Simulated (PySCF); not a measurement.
```tsv
atom	x (Å)	y (Å)	z (Å)
C	3.4820	-0.4718	-0.3050
C	2.2150	-0.3204	0.1824
P	0.7574	-0.3622	-0.8570
P	-0.7357	0.3404	0.6470
C	-1.5492	1.5053	-0.5945
C	-2.0195	-1.1282	0.3944
H	4.3581	-0.2292	0.2787
H	3.7415	-0.8553	-1.2902
H	2.1309	-0.0038	1.2857
H	-1.0807	1.2076	-1.7929
H	-1.0912	2.5722	-0.3939
H	-2.7581	1.5547	-0.4927
H	-3.0208	-0.8432	0.6112
H	-1.6502	-1.9753	0.9856
H	-2.0869	-1.5309	-0.5894
```

Geometry: GFN2-xTB, normal-mode sample at 300 K.

The calculation used PySCF, CAM-B3LYP/def2-SVPD, SCF density, gas phase.

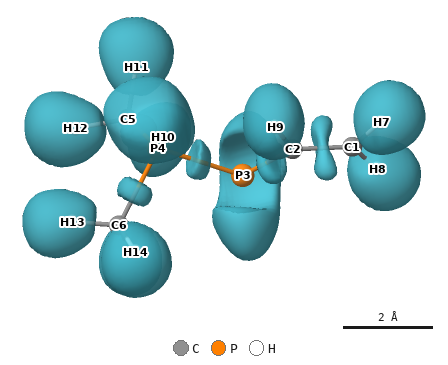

C₄H₉P₂ (charge −1). Isosurface of the ELF at 0.85 (cyan), seen at a tilt. Core shells and regions of very low density are left out.

> Describe the localisation domains.

The surface consists of one region between bonded C–C atoms (shared pairs), three regions between bonded C–P atoms (shared pairs), one region between bonded P–P atoms (shared pairs), nine regions around hydrogen nuclei and two lobes on P, pointing away from the bonds (lone pairs).

Values along the shortest contacts:
C–C (1.37 Å): the ELF peaks at about 0.95 between the atoms; a covalent bond. C–P (1.79 Å): the ELF peaks at about 0.95 between the atoms: a covalent bond.

Time and hardware: the TDDFT CAM-B3LYP/def2-SVPD run behind this (15 atoms in its input) took 31 s of wall time on one thread of Intel Xeon 6975P-C, with a peak memory of 0.94 GiB. The host was shared with other jobs, which can slow a run.
